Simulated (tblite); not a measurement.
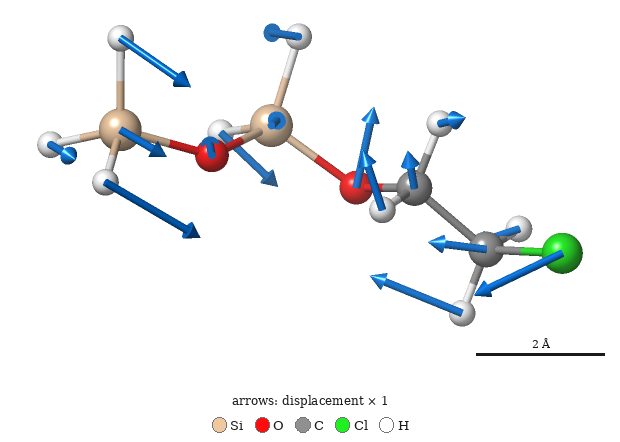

This is a relaxation of C2H9ClO2Si2. The starting structure is drawn; blue arrows show the displacements, at their true length. The two geometries are superimposed by the best rigid fit.

Style: ball-and-stick. Shown from a free direction.

The calculation used GFN2-xTB geometry optimisation, gas phase in tblite 0.8.0. 

What happened in the run?

An H atom moves most after the best rigid fit: 1.86 Å. Largest moves by element: H 1.86 Å, Cl 1.57 Å, O 1.34 Å, C 0.96 Å, Si 0.85 Å. Among the contacts that change: C–O 1.437 → 1.392 Å, O–Si 1.661 → 1.625 Å, H–Si 1.490 → 1.460 Å, O–Si 1.646 → 1.618 Å. Bond angles that change, for instance: Si–O–Si 138.6° → 158.6°, Si–O–C 117.1° → 128.7°, H–Si–H 109.2° → 117.8°. Among other motions, groups turn about O–Si by about 175°, C–O by about 110°, O–Si by about 105°. After 250 geometry steps the energy has fallen by 7.55 kcal/mol.

Cost: the GFN2-xTB geometry optimisation behind this (16 atoms in its input) needed 3.3 s of wall time on one thread of Arm Neoverse N1, with a peak memory of 0.18 GiB. The host was shared with other jobs.
